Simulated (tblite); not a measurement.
# C$_{6}$H$_{10}$FNSi: geometry relaxation (part 2 of 4)

C$_{6}$H$_{10}$FNSi; GFN2-xTB geometry optimisation, gas phase (tblite 0.8.0). It belongs to a series of runs on one base structure; here: H on C replaced by propynyl.

Geometry of the input (Å):
```
C  4.2222  -0.1325  0.1157
C  2.7496  -0.2640  -0.1175
C  1.5817  -0.3809  -0.2920
C  0.1572  -0.5124  -0.5270
C  -0.5484  0.8181  -0.5572
Si -2.0366  -0.3379  -0.4120
C  -3.5324  0.3619  0.3642
F  -4.5040  0.4162  -0.6317
N  -0.6602  -0.7911  0.6641
H  4.7816  -0.4800  -0.7653
H  4.4135  0.9079  0.3741
H  4.5399  -0.8001  0.9567
H  -0.1579  -1.1792  -1.3338
H  -0.5239  1.3233  -1.5470
H  -0.3906  1.4732  0.3136
H  -2.1912  -1.2656  -1.5166
H  -3.9667  -0.3580  1.1205
H  -3.4515  1.3548  0.8004
H  -0.4923  -0.1446  1.4709
```

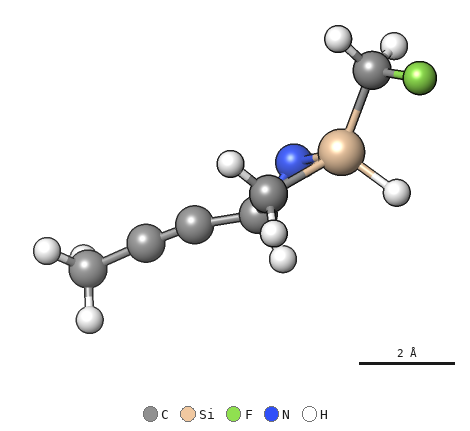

Figure 1. The geometry at step 39 of the log (ball-and-stick view, seen at a tilt).

Trajectory as extended XYZ, continued
```
19
Properties=species:S:1:pos:R:3:forces:R:3 step=23 energy=-741.26200
C     4.2715   -0.1091    0.2115   -0.0600   0.0440   0.0050
C     2.8253   -0.1544    0.1184   -0.0470   0.0400  -0.0370
C     1.6319   -0.1854   -0.0245   -0.0690  -0.1150   0.0120
C     0.2647   -0.3900   -0.4569   -0.0350   0.1940  -0.1550
C    -0.5593    0.8371   -0.8992   -0.1910   0.0670  -0.0120
Si   -2.0655   -0.1857   -0.2906    0.0710   0.1430  -0.1620
C    -3.6882    0.4455    0.5069    0.0940  -0.0370   0.0450
F    -4.6464    0.4873   -0.4868    0.0720  -0.0620   0.0380
N    -0.7301   -0.9832    0.4597    0.1160   0.1150   0.1500
H     4.6874   -0.4397   -0.7428    0.0020  -0.0270   0.0740
H     4.6268    0.9026    0.4048   -0.0690   0.0240   0.0500
H     4.6284   -0.7667    1.0039   -0.0380   0.0060  -0.0140
H     0.3297   -1.0489   -1.3385    0.0550  -0.1210   0.1400
H    -0.4612    1.0983   -1.9506   -0.0010  -0.0470   0.0910
H    -0.3328    1.7233   -0.2978    0.0080  -0.2300  -0.0810
H    -2.6018   -1.0940   -1.3188    0.0330   0.0070  -0.0740
H    -4.0247   -0.3001    1.2277   -0.1100   0.0900   0.0790
H    -3.7052    1.4337    0.9640    0.1750  -0.0290   0.0670
H    -0.4602   -1.2615    1.3897   -0.0050  -0.0600  -0.2160
19
Properties=species:S:1:pos:R:3:forces:R:3 step=26 energy=-741.29404
C     4.2611   -0.0929    0.2351   -0.0130  -0.0180  -0.0020
C     2.8135   -0.1273    0.1451    0.1090   0.0450  -0.0400
C     1.6293   -0.2038   -0.0396   -0.0440   0.1890   0.0800
C     0.2631   -0.3828   -0.4721    0.0140  -0.1840   0.0750
C    -0.5729    0.8294   -0.9205    0.0100  -0.0590  -0.1460
Si   -2.0520   -0.1710   -0.3040   -0.2560  -0.2350   0.2240
C    -3.6560    0.4486    0.5221   -0.0030   0.0070   0.0500
F    -4.6250    0.4897   -0.4621    0.0570   0.0050   0.0360
N    -0.7232   -0.9499    0.4706   -0.0870   0.3280   0.0130
H     4.6577   -0.4310   -0.7253    0.0520  -0.0250   0.0850
H     4.6441    0.9120    0.4231   -0.1680  -0.0330   0.0530
H     4.6171   -0.7603    1.0226   -0.0630   0.0550  -0.0530
H     0.3342   -1.0823   -1.3163   -0.0160  -0.0590  -0.1130
H    -0.5319    1.0683   -1.9710    0.1820  -0.0080  -0.2290
H    -0.3388    1.7199   -0.3546    0.1190   0.1000   0.1570
H    -2.6197   -1.0432   -1.3431    0.0320  -0.0680  -0.1320
H    -3.9977   -0.2930    1.2430   -0.0460   0.0870   0.1240
H    -3.6540    1.4390    0.9763    0.1070  -0.0610   0.0560
H    -0.4585   -1.3602    1.3506    0.0160  -0.0680  -0.2370
19
Properties=species:S:1:pos:R:3:forces:R:3 step=28 energy=-741.33810
C     4.2461   -0.0777    0.2546   -0.0130  -0.0370  -0.0130
C     2.8036   -0.0970    0.1533   -0.2270  -0.0750  -0.0630
C     1.6212   -0.2006   -0.0390    0.0250   0.2700  -0.0420
C     0.2583   -0.3871   -0.4922   -0.0230  -0.1490   0.1280
C    -0.5877    0.8237   -0.9541    0.2620  -0.1020  -0.0950
Si   -2.0627   -0.1660   -0.3171   -0.0110  -0.4310   0.0390
C    -3.6220    0.4464    0.5486   -0.3160  -0.0320   0.1910
F    -4.5927    0.4825   -0.4328   -0.0690   0.2010  -0.0090
N    -0.7260   -0.8751    0.4864    0.3380  -0.2060   0.7230
H     4.6418   -0.4315   -0.6946    0.1240   0.0260  -0.1150
H     4.6286    0.9205    0.4487   -0.0540   0.0940   0.0380
H     4.5983   -0.7508    1.0307   -0.0540  -0.0360   0.1700
H     0.3430   -1.1331   -1.3051   -0.1060   0.1780  -0.0140
H    -0.5686    1.0387   -2.0112    0.2560   0.0810  -0.1420
H    -0.3330    1.7114   -0.3791    0.0380  -0.0520  -0.1120
H    -2.6266   -1.0159   -1.3866    0.0060  -0.0100  -0.0250
H    -4.0020   -0.2670    1.2783    0.1290   0.0040   0.1590
H    -3.5820    1.4354    1.0009   -0.0020   0.0240  -0.0270
H    -0.4475   -1.4474    1.2903   -0.3020   0.2530  -0.7910
19
Properties=species:S:1:pos:R:3:forces:R:3 step=31 energy=-741.41059
C     4.2336   -0.0722    0.2637    0.0200   0.0150   0.0250
C     2.7906   -0.0869    0.1506    0.0230  -0.0890  -0.0560
C     1.6066   -0.1667   -0.0320    0.0390   0.1270  -0.1240
C     0.2550   -0.3911   -0.4938    0.0300   0.0960  -0.1230
C    -0.5900    0.8049   -0.9958    0.0560  -0.0130   0.0680
Si   -2.0748   -0.2044   -0.3077    0.1460   0.2480  -0.3190
C    -3.6286    0.4394    0.5833    0.2360  -0.0270  -0.1090
F    -4.5836    0.5011   -0.4114   -0.1260   0.1480   0.1590
N    -0.7115   -0.8303    0.5076    0.1020  -0.2140   0.5040
H     4.6489   -0.4276   -0.6825    0.0280   0.1030   0.0440
H     4.6036    0.9318    0.4706   -0.0210  -0.0200  -0.0190
H     4.5728   -0.7445    1.0506   -0.0700   0.0190   0.0770
H     0.3543   -1.1470   -1.2937   -0.1060   0.0610   0.0090
H    -0.5363    1.0369   -2.0625    0.0990  -0.1700   0.2990
H    -0.3182    1.6959   -0.4192   -0.1390  -0.1830  -0.2010
H    -2.6329   -1.0051   -1.4147   -0.0480  -0.0860   0.0440
H    -4.0081   -0.2450    1.3341   -0.0420  -0.0980   0.1130
H    -3.5353    1.4314    1.0194   -0.0640   0.0520  -0.0430
H    -0.4560   -1.5114    1.2136   -0.1640   0.0310  -0.3490
19
Properties=species:S:1:pos:R:3:forces:R:3 step=33 energy=-741.44801
C     4.2285   -0.0648    0.2787    0.0080   0.0150   0.0400
C     2.7839   -0.0794    0.1594    0.1110  -0.0460  -0.0890
C     1.6026   -0.1395   -0.0466    0.1630   0.0200  -0.0950
C     0.2556   -0.3867   -0.5003   -0.0110  -0.1390   0.1770
C    -0.5905    0.7848   -1.0130   -0.0640   0.0340  -0.0960
Si   -2.0642   -0.2133   -0.3203   -0.0860   0.1580   0.0240
C    -3.6124    0.4388    0.5972    0.1720  -0.0100  -0.0040
F    -4.5862    0.5303   -0.3827   -0.0070  -0.0090   0.2690
N    -0.6987   -0.8166    0.5364   -0.1970   0.2960  -0.3080
H     4.6467   -0.4150   -0.6722   -0.0010   0.0860   0.1820
H     4.6019    0.9403    0.4865   -0.0630  -0.0850  -0.0160
H     4.5564   -0.7376    1.0756   -0.0670   0.0880  -0.0710
H     0.3397   -1.1501   -1.2868   -0.0030  -0.0690  -0.0390
H    -0.5366    1.0039   -2.0765    0.0780  -0.1970   0.0730
H    -0.3191    1.6807   -0.4722   -0.0670   0.1890   0.1150
H    -2.6493   -0.9882   -1.4337    0.0030  -0.1050   0.0840
H    -3.9859   -0.2439    1.3693    0.0360   0.1230  -0.2150
H    -3.5104    1.4379    1.0264    0.0050  -0.0990  -0.0270
H    -0.4718   -1.5723    1.1549   -0.0110  -0.2490  -0.0040
19
Properties=species:S:1:pos:R:3:forces:R:3 step=36 energy=-741.47862
C     4.2264   -0.0567    0.2930   -0.0080   0.0250   0.0030
C     2.7881   -0.0736    0.1578   -0.0710  -0.0300  -0.0710
C     1.6093   -0.1184   -0.0643   -0.0600  -0.1550  -0.0030
C     0.2544   -0.3904   -0.4926    0.0030   0.0770  -0.1110
C    -0.5926    0.7781   -1.0248    0.0790   0.0420   0.0790
Si   -2.0680   -0.2031   -0.3327    0.0150  -0.0700  -0.0030
C    -3.5891    0.4436    0.6067   -0.0850   0.0770   0.0080
F    -4.5905    0.5463   -0.3385   -0.0850  -0.0210   0.0100
N    -0.7048   -0.8049    0.5408   -0.0330  -0.0960  -0.1020
H     4.6493   -0.4035   -0.6480    0.1140  -0.0060  -0.0480
H     4.5975    0.9425    0.4989    0.0020   0.1230   0.0500
H     4.5477   -0.7270    1.0861   -0.0240  -0.0290   0.0920
H     0.3298   -1.1544   -1.2845    0.0510  -0.0370   0.0770
H    -0.5294    0.9509   -2.0904    0.0680  -0.0180  -0.0670
H    -0.3245    1.6869   -0.4957   -0.0780   0.0820  -0.0240
H    -2.6638   -0.9904   -1.4380    0.0370  -0.0450   0.1340
H    -3.9664   -0.2327    1.3729    0.0810  -0.0560   0.0000
H    -3.4955    1.4375    1.0357    0.1380   0.0720   0.0840
H    -0.4880   -1.6214    1.0975   -0.1440   0.0650  -0.1090
19
Properties=species:S:1:pos:R:3:forces:R:3 step=39 energy=-741.50434
C     4.2228   -0.0461    0.3061    0.0270   0.0210  -0.0220
C     2.7881   -0.0817    0.1369    0.1120   0.0610   0.0140
C     1.6088   -0.1146   -0.0755   -0.1240  -0.1210   0.1070
C     0.2550   -0.3856   -0.4969   -0.0180  -0.0450  -0.0720
C    -0.5852    0.7760   -1.0433   -0.0330  -0.0070  -0.0150
Si   -2.0725   -0.1981   -0.3427   -0.0010   0.1000  -0.0600
C    -3.5790    0.4541    0.6220   -0.0420   0.0730   0.0070
F    -4.6143    0.5664   -0.2824   -0.0380   0.0360  -0.0980
N    -0.7136   -0.8092    0.5240    0.0130  -0.0740   0.0070
H     4.6750   -0.3847   -0.6266    0.0950  -0.0270   0.0320
H     4.5815    0.9599    0.5180   -0.0580   0.0180   0.0620
H     4.5204   -0.7160    1.1125    0.0120   0.0400  -0.0030
H     0.3432   -1.1658   -1.2691   -0.0080   0.0050  -0.0750
H    -0.4841    0.9091   -2.1128   -0.0750   0.0750  -0.0440
H    -0.3450    1.7076   -0.5366    0.0120  -0.0390  -0.0340
H    -2.6732   -1.0078   -1.4124   -0.0450  -0.1070  -0.0430
H    -3.9470   -0.2244    1.3875    0.1310  -0.1010   0.1200
H    -3.4565    1.4425    1.0570    0.0850   0.0770   0.0740
H    -0.5342   -1.6724    1.0144   -0.0460   0.0140   0.0430
19
Properties=species:S:1:pos:R:3:forces:R:3 step=41 energy=-741.51380
C     4.2225   -0.0396    0.3110   -0.0030   0.0120   0.0050
C     2.7878   -0.0787    0.1311   -0.0310   0.0380  -0.0160
C     1.6058   -0.1279   -0.0723    0.0840  -0.0340   0.0880
C     0.2536   -0.3888   -0.5053   -0.0120  -0.0810   0.0720
C    -0.5846    0.7755   -1.0520   -0.0200  -0.0420  -0.1050
Si   -2.0735   -0.1914   -0.3491   -0.0790   0.0270  -0.0330
C    -3.5766    0.4629    0.6290    0.0610  -0.0110   0.0210
F    -4.6212    0.5745   -0.2692    0.0700   0.0710   0.0710
N    -0.7164   -0.8120    0.5180   -0.0530  -0.0590  -0.0440
H     4.6880   -0.3795   -0.6166    0.0560   0.0080   0.0860
H     4.5732    0.9692    0.5306   -0.0580  -0.0350   0.0310
H     4.5097   -0.7091    1.1234    0.0220   0.0640  -0.0380
H     0.3460   -1.1761   -1.2686   -0.0410   0.0410  -0.1310
H    -0.4842    0.9016   -2.1242   -0.0820   0.0730   0.0060
H    -0.3529    1.7138   -0.5541    0.0660  -0.0710  -0.0150
H    -2.6780   -1.0159   -1.4083   -0.0330  -0.0610  -0.0240
H    -3.9260   -0.2281    1.3995    0.1180   0.0560  -0.0120
H    -3.4288    1.4498    1.0697   -0.0550  -0.0440  -0.0060
H    -0.5545   -1.6907    0.9874   -0.0100   0.0470   0.0440
19
Properties=species:S:1:pos:R:3:forces:R:3 step=44 energy=-741.52762
C     4.2214   -0.0279    0.3195   -0.0440   0.0050   0.0390
C     2.7876   -0.0665    0.1251   -0.0670  -0.0780  -0.0280
C     1.6049   -0.1549   -0.0645   -0.0240   0.0220  -0.0350
C     0.2488   -0.4030   -0.5097   -0.0090   0.0310  -0.0480
C    -0.5865    0.7678   -1.0655    0.0200  -0.0490   0.0110
Si   -2.0819   -0.1832   -0.3653    0.0390  -0.1350  -0.0320
C    -3.5601    0.4771    0.6365    0.1120  -0.0360  -0.0070
F    -4.6197    0.5955   -0.2434    0.0580   0.0450   0.1710
N    -0.7301   -0.8182    0.5076   -0.0780   0.0010  -0.1480
H     4.7126   -0.3729   -0.5916   -0.0020   0.0600   0.0130
H     4.5592    0.9793    0.5529    0.0000   0.0540  -0.0090
H     4.5050   -0.6922    1.1340   -0.0090  -0.0110   0.0620
H     0.3318   -1.1802   -1.2867    0.0140   0.0300  -0.0340
H    -0.5085    0.8929   -2.1379    0.0250   0.0430  -0.0350
H    -0.3524    1.7084   -0.5738    0.0740  -0.0630  -0.0100
H    -2.6890   -1.0331   -1.4107   -0.0130   0.0360   0.0370
H    -3.8694   -0.2303    1.4089   -0.0280   0.0960  -0.0340
H    -3.4010    1.4576    1.0860   -0.0750  -0.0330  -0.0150
H    -0.5825   -1.7070    0.9587    0.0050  -0.0160   0.1040
19
Properties=species:S:1:pos:R:3:forces:R:3 step=46 energy=-741.53509
C     4.2164   -0.0205    0.3278   -0.0190   0.0120   0.0390
C     2.7846   -0.0686    0.1143    0.0620  -0.0760   0.0230
C     1.6013   -0.1628   -0.0640   -0.1360   0.0210  -0.0710
C     0.2454   -0.4090   -0.5140    0.0020   0.0110  -0.1180
C    -0.5851    0.7595   -1.0792   -0.0250  -0.0090   0.0610
Si   -2.0860   -0.1868   -0.3795    0.0750  -0.0190  -0.0110
C    -3.5415    0.4814    0.6437    0.0350   0.0400   0.0000
F    -4.6185    0.6145   -0.2077   -0.0350   0.0040   0.0240
N    -0.7409   -0.8237    0.4970    0.0270  -0.0170  -0.1480
H     4.7307   -0.3613   -0.5724   -0.0450   0.0580  -0.0010
H     4.5448    0.9892    0.5663   -0.0190   0.0480  -0.0120
H     4.4954   -0.6814    1.1470   -0.0320  -0.0110   0.0620
H     0.3294   -1.1801   -1.2962    0.0320  -0.0220  -0.0100
H    -0.5051    0.8889   -2.1502    0.0400  -0.0020  -0.0670
H    -0.3487    1.7002   -0.5912    0.0550  -0.0200   0.0310
H    -2.6968   -1.0457   -1.4063   -0.0610   0.0020  -0.0460
H    -3.8440   -0.2209    1.4176   -0.0380  -0.0330   0.0630
H    -3.3865    1.4580    1.0962    0.0530   0.0600   0.0320
H    -0.6047   -1.7215    0.9310    0.0300  -0.0490   0.1490
19
Properties=species:S:1:pos:R:3:forces:R:3 step=49 energy=-741.54691
C     4.2026   -0.0069    0.3470   -0.0290   0.0010   0.0220
C     2.7756   -0.0858    0.0994   -0.0790  -0.0010   0.0590
C     1.5882   -0.1781   -0.0680    0.1890   0.0690  -0.1090
C     0.2418   -0.4246   -0.5419    0.0310  -0.0550   0.0310
C    -0.5831    0.7496   -1.1024    0.0010   0.0100  -0.0910
Si   -2.0857   -0.1933   -0.4023   -0.1010   0.0680   0.0610
C    -3.5097    0.4904    0.6612   -0.1160   0.0210   0.0730
F    -4.6144    0.6396   -0.1521   -0.0300   0.0110  -0.0730
N    -0.7469   -0.8406    0.4682    0.0100  -0.0390  -0.1370
H     4.7463   -0.3330   -0.5423   -0.0680   0.0070   0.0270
H     4.5134    1.0116    0.5845   -0.0950  -0.0350   0.0220
H     4.4699   -0.6651    1.1757   -0.0140   0.0610  -0.0140
H     0.3399   -1.1964   -1.3183   -0.0120  -0.0410  -0.0760
H    -0.5023    0.8997   -2.1759    0.0300  -0.1010   0.0810
H    -0.3344    1.6844   -0.6096    0.0200  -0.0110   0.0710
H    -2.7164   -1.0604   -1.4086   -0.0650   0.0330  -0.0670
H    -3.8165   -0.2071    1.4422    0.0880  -0.0220   0.0210
H    -3.3441    1.4655    1.1163    0.1240   0.0300   0.0090
H    -0.6341   -1.7403    0.9073    0.1160  -0.0060   0.0890
19
Properties=species:S:1:pos:R:3:forces:R:3 step=51 energy=-741.56262
C     4.1812    0.0106    0.3752   -0.0210  -0.0140  -0.0220
C     2.7626   -0.1046    0.0986   -0.1680   0.0880   0.0550
C     1.5783   -0.1953   -0.0934    0.2960   0.0340  -0.1150
C     0.2400   -0.4511   -0.5823   -0.0060  -0.0270   0.0790
C    -0.5831    0.7375   -1.1244    0.0520  -0.0410  -0.1030
Si   -2.0895   -0.1996   -0.4241   -0.1750   0.0290   0.0750
C    -3.4751    0.5063    0.6842   -0.1360  -0.0410   0.0270
F    -4.6033    0.6661   -0.0995    0.0390   0.0430  -0.0030
N    -0.7483   -0.8650    0.4270   -0.1110  -0.1300  -0.0300
H     4.7452   -0.2986   -0.5057   -0.0260  -0.0690  -0.0020
H     4.4722    1.0363    0.6062   -0.1470  -0.0330   0.0830
H     4.4445   -0.6421    1.2091    0.0190   0.0790  -0.0170
H     0.3419   -1.2224   -1.3581   -0.0190  -0.0100  -0.0940
H    -0.5217    0.9042   -2.1984    0.0840  -0.1090   0.1460
H    -0.3070    1.6570   -0.6130   -0.0540  -0.0450  -0.0090
H    -2.7486   -1.0627   -1.4312    0.0090   0.1620   0.0670
H    -3.7694   -0.1967    1.4693    0.1170   0.0680  -0.0240
H    -3.2814    1.4809    1.1383    0.0700  -0.0920  -0.0530
H    -0.6483   -1.7517    0.9025    0.1760   0.1090  -0.0590
19
Properties=species:S:1:pos:R:3:forces:R:3 step=54 energy=-741.59752
C     4.1314    0.0524    0.4389   -0.0010   0.0180  -0.0400
C     2.7329   -0.1214    0.1081   -0.0470   0.1250  -0.0020
C     1.5735   -0.2257   -0.1856   -0.1220  -0.1510   0.0770
C     0.2310   -0.5069   -0.6567   -0.0620  -0.0420  -0.0880
C    -0.5848    0.6948   -1.1755   -0.0360  -0.0920   0.1550
Si   -2.1141   -0.2075   -0.4631    0.1110   0.0110   0.0350
C    -3.4035    0.5415    0.7340    0.0920  -0.0370  -0.1090
F    -4.5804    0.7430    0.0359    0.0930   0.0380   0.1350
N    -0.7672   -0.9213    0.3434    0.0060  -0.0930   0.0270
H     4.7431   -0.2313   -0.4164    0.0180  -0.1010  -0.0200
H     4.3627    1.0894    0.6767   -0.1160   0.0470   0.0790
H     4.3877   -0.5766    1.2896    0.0350  -0.0010   0.0160
H     0.3265   -1.2749   -1.4404   -0.0010   0.0450  -0.0250
H    -0.5442    0.8622   -2.2408    0.1330   0.0180  -0.1330
H    -0.2663    1.5911   -0.6460   -0.1410   0.0130  -0.1130
H    -2.8206   -1.0376   -1.4729    0.0250   0.2240   0.1600
H    -3.6303   -0.1669    1.5322   -0.0700   0.0610   0.0240
H    -3.1229    1.5011    1.1811   -0.0680  -0.1370  -0.1160
H    -0.6642   -1.7962    0.8375    0.1520   0.0530  -0.0620
```

Timing: the GFN2-xTB geometry optimisation behind this (19 atoms in its input) took 2.6 s on one thread of Intel Xeon at 2.5 GHz, with a peak memory of 0.18 GiB. The host was shared with other jobs.
